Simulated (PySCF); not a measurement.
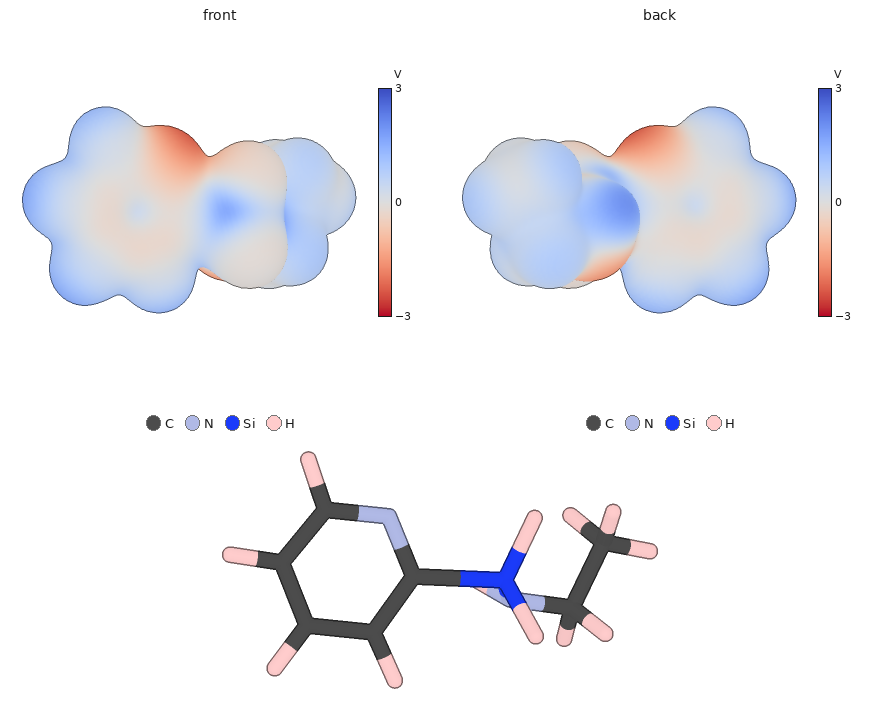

The picture shows: C₇H₁₂N₂Si (SMILES CCN[SiH2]c1ccccn1). The molecular electrostatic potential painted on the density surface at 0.004 e/bohr³, seen from the front and from behind; the colour scale runs from red (negative) to blue (positive). The bare structure is drawn below in the same view.

Geometry: GFN2-xTB.

Method: PBE0/pcSseg-1, SCF density, gas phase, non-relativistic in PySCF.

Input file:

```
{"job": {"kind": "nmr", "xc": "PBE0", "basis": "pcSseg-1"}, "charge": 0, "multiplicity": 1}
C     -3.703746     0.148417     0.387429
C     -2.836854    -0.288260    -0.791136
N     -1.430086    -0.360931    -0.470052
Si    -0.407667     1.023140    -0.453972
C      1.298236     0.353532     0.004186
C      2.078229    -0.398185    -0.869287
C      3.319894    -0.851104    -0.459740
C      3.751796    -0.534158     0.818555
C      2.909261     0.221504     1.619548
N      1.723743     0.651586     1.229037
H     -3.402814     1.138318     0.720506
H     -3.590791    -0.545369     1.218240
H     -4.751392     0.175806     0.099040
H     -3.170515    -1.270972    -1.143979
H     -2.948018     0.424201    -1.610400
H     -1.250729    -1.075411     0.222059
H     -0.732958     2.108250     0.480652
H     -0.421730     1.526214    -1.834372
H      1.703608    -0.622494    -1.856458
H      3.941569    -1.439203    -1.121245
H      4.713241    -0.862595     1.183138
H      3.197314     0.497098     2.627401
```

Command:

```sh
OMP_NUM_THREADS=1 python probes_run.py task.json out
```

Q: Which sites attract a positive test charge, and which a negative one?

A: A positive charge is drawn to the negative regions and a negative charge to the positive ones. The most negative region (about −2.1 V, or −48 kcal/mol for a unit charge) lies over N10, the most positive (about +1.8 V, or +42 kcal/mol for a unit charge) over Si4 and H16. N10 is a likely acceptor of a hydrogen bond.

Q: How polar is the molecule by this calculation?

A: Its dipole moment is 1.96 D.

The PBE0/pcSseg-1 NMR shielding run behind this (22 atoms in its input) took 2.1 min (wall time) on one thread of Arm Neoverse N1, with a peak memory of 1.1 GiB. The host was shared with other jobs, which can slow a run.
